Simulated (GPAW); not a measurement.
# Transmission: C chain with one Pt atom in line

The transmission of a C chain with one Pt atom in line, at zero bias (PBE in GPAW, DZP basis). The grey steps count the channels that the perfect lead has open at each energy, the most that could pass. The atoms stand where they were built, without relaxation. Spin–orbit coupling is left out. Both spins are treated alike.

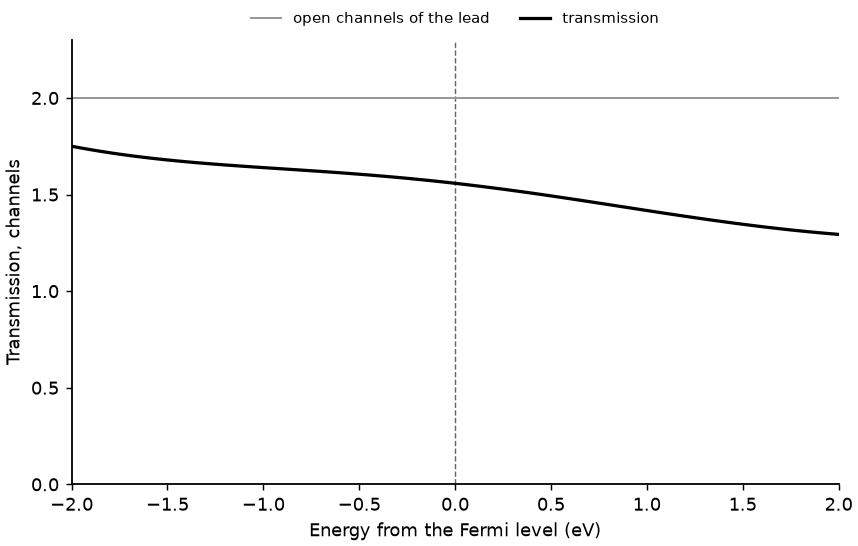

At the Fermi level the lead offers two channels for each spin, of which 1.56 get through. That makes a conductance of 1.56 G₀ (G₀ = 2e²/h). The leads are straight, evenly spaced chains, which a free chain of such atoms needn't be.

Values given without a source come from calculations.

Run time: 24 s on 1 thread of Arm Neoverse V2, shared host (GPAW, transmission, PBE, LCAO, PtC12, 13 atoms, k-mesh 1×1×4, basis dzp, transverse mesh 1×1).
